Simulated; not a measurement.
# Band structure of 2H-WSe₂ 3 layers, 2H (AA') in an electric field

2H-WSe₂ 3 layers, 2H (AA'), with a = 3.281 Å in the plane. Calculated with the PBE functional (a plane-wave cutoff of 420 eV and 18 × 18 × 1 k-points). The field stands at right angles to the layer. Each panel has its zero at its own valence-band top.

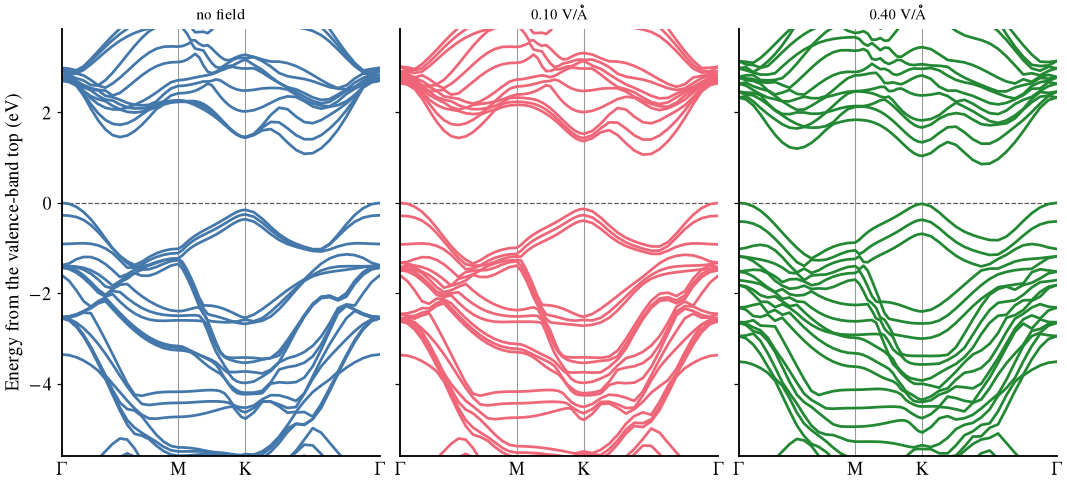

| field | gap on the path (eV) | smallest vertical gap (eV) | valence top | conduction bottom |
| --- | --- | --- | --- | --- |
| no field | 1.08 | 1.60 | Γ | between K and Γ (about 44 % of the way from K) |
| 0.10 V/Å | 1.07 | 1.50 | Γ | between K and Γ (about 44 % of the way from K) |
| 0.40 V/Å | 0.86 | 1.06 | Γ | between K and Γ (about 44 % of the way from K) |

The gap on this path is largest with no field, 1.08 eV, and smallest with 0.40 V/Å, 0.86 eV. Gaps from PBE tend to fall short of measured ones, often by a third or more. Spin–orbit coupling is left out.

Run times and hardware (PBE-D3(BJ), WSe2, 9 atoms, k-mesh 18×18×1, cutoff 420 eV), all on 4 threads of Arm Neoverse V1, shared host:

| run | runs | wall time |
| --- | --- | --- |
| SCF, bands and DOS | 1 | 70 s |
| SCF and bands | 2 | 72 to 74 s each |
